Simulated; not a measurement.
# AlH₃ (quintet): trial inputs and their diagnosis

1 input is run for AlH₃ (quintet) as typed; the log has to tell whether the result can be used and what must change.

Computed with an electronic-structure code, Gaussian basis. Level: the settings change from run to run.

32 further runs of the same task are left out: 2 for a mislabelled method, 8 for a known fault of the program, 10 that didn't finish, 12 set aside as unsound or not needed.

### 1 What is computed

The geometry is a PBE0/def2-TZVP stationary point (not a proven minimum) of the parent state, kept for this charge and spin.

4 atoms, charge 0, spin multiplicity 5.

Atoms are counted from 1 here; the program's logs count them from 0.

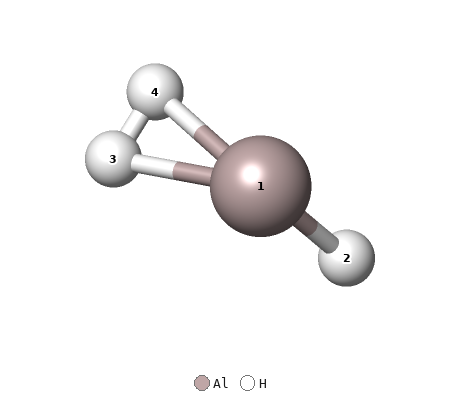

The geometry (aluminium light grey, hydrogen white); atoms are numbered from 1 in the order of the file.

As a file:

```
atom     x (Å)     y (Å)     z (Å)
 Al1   0.00000   0.07441  -0.09563
  H2   0.00000  -1.37241  -0.75398
  H3   0.42065  -0.30977   1.65699
  H4  -0.42065  -0.30977   1.65699
```

### 2 Input 1

in.yaml reads:

```yaml
crystal:
  periodic: [false, false, false]
  atoms:
    - {symbol: Al, position_ang: [0.000000, 0.074413, -0.095633]}
    - {symbol: H, position_ang: [0.000000, -1.372409, -0.753982]}
    - {symbol: H, position_ang: [0.420650, -0.309773, 1.656991]}
    - {symbol: H, position_ang: [-0.420650, -0.309773, 1.656991]}
basis:
  gaussian: {orbitals: def2-SVPD}
magnetization: {spin_polarized: false, initial_magnetization: 4}
correlation: {method: sc_nevpt2, electrons: outside_noble_gas}
output: {forces: true}
```

Run with:

```console
> dft run in.yaml --threads 1 --pin off --events-out ev --progress --plain --max-ram 2393MiB
```

What it wrote:

```text
Error: this correlation method needs an active space: name one as the reference
```

It took 0.03 s on 1 thread of Intel Xeon 6975P-C, shared host.

What is wrong: The run was refused. This method needs an active space and has none. To mend it, add an active_space block.

### 3 How the runs ended

```
input                  level    ended                                           cause    time
    1  'sc_nevpt2'/def2-SVPD  refused  this method needs an active space and has none  0.03 s
```

1 refused.
